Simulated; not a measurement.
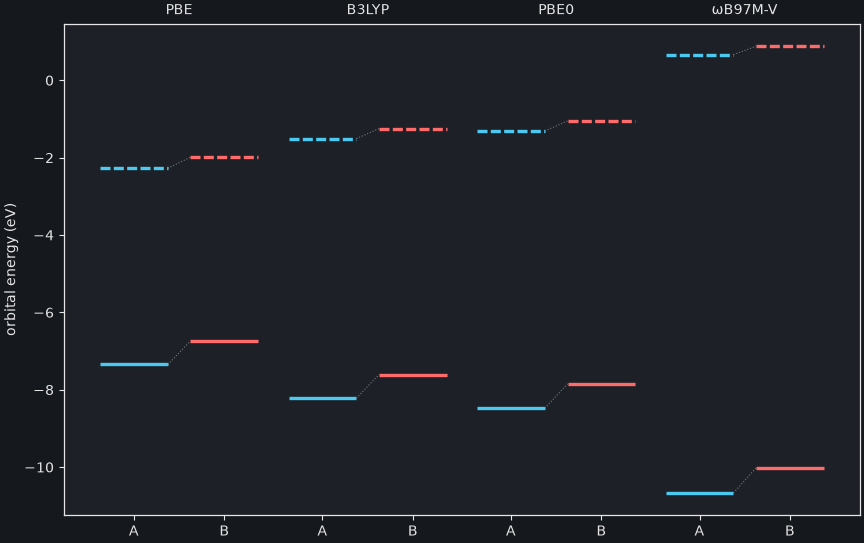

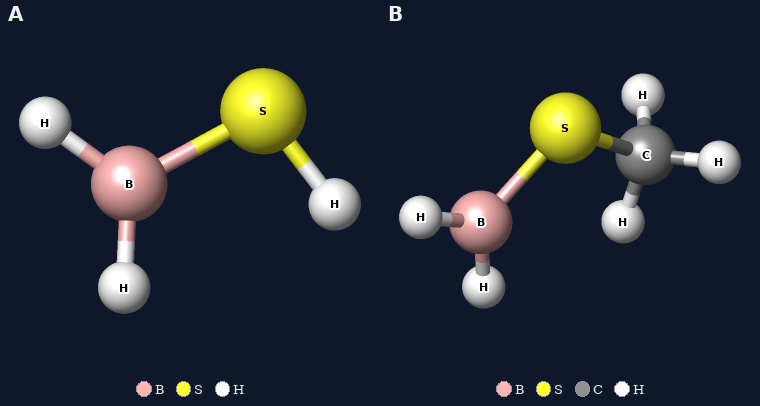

One change: A, BH₃S (SMILES BS), becomes B, CH₅BS (SMILES BSC). H on S is replaced by CH₃. HOMO (solid) and LUMO (dashed) computed in def2-TZVPP at PBE0-D4/def2-TZVP geometries, both minima by their frequencies, gas phase. Empty levels above zero depend strongly on the basis.

Question: What does the change do to HOMO and LUMO?

Answer: PBE: the HOMO rises by 0.61 eV, the LUMO rises by 0.28 eV, and the separation goes from 5.07 to 4.75 eV. B3LYP: the HOMO rises by 0.61 eV, the LUMO rises by 0.26 eV, and the separation goes from 6.71 to 6.36 eV. PBE0: the HOMO rises by 0.63 eV, the LUMO rises by 0.26 eV, and the separation goes from 7.17 to 6.80 eV. ωB97M-V: the HOMO rises by 0.65 eV, the LUMO rises by 0.22 eV, and the separation goes from 11.33 to 10.90 eV.

Question: Do the functionals agree on the effect?

Answer: They agree on the direction for both levels; the HOMO shift lies between 0.61 and 0.65 eV and the LUMO shift between 0.22 and 0.28 eV, while the separations themselves differ by up to 6.3 eV between functionals.
